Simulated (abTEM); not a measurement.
# Rocking curve of the 100 reflection of SrBi₃

SrBi₃, cubic, space group Pm3̄m (No. 221), a = 5.075 Å. A beam of 300 keV electrons is tilted in steps through the Bragg condition of 100 (1.0 on the axis, a tilt of 1.94 mrad), in a multislice simulation (abTEM) with the atoms at rest. It is also turned 46 mrad off the zone axis [001], so that at the Bragg condition 64 % or more of the intensity stays in the row of reflections through the direct beam and 100.

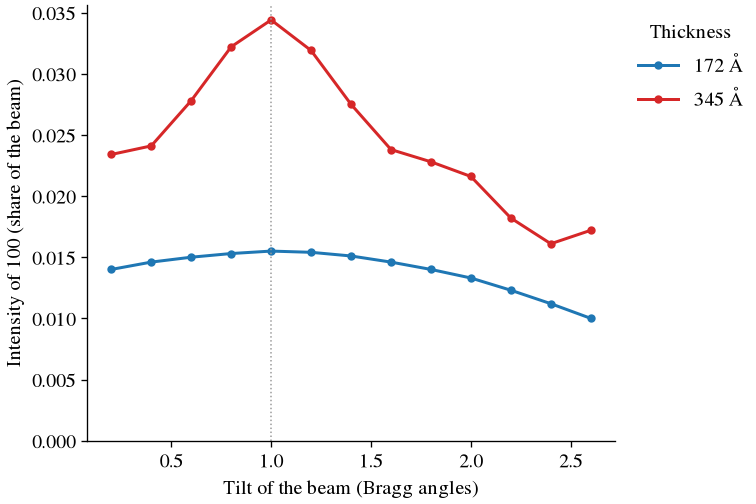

Behind 172 Å the curve is a single broad hump of 1.6 %. Behind 345 Å the highest value shown is 3.4 %, at the Bragg condition. The potential includes the change by bonding. With free atoms alone the curve for 345 Å would differ by up to 6 % of its highest value; such differences let electron diffraction measure bonding.

Measured cost: 89 s on 1 thread of Arm Neoverse N1, shared host (abTEM, rocking curves, SrBi3).
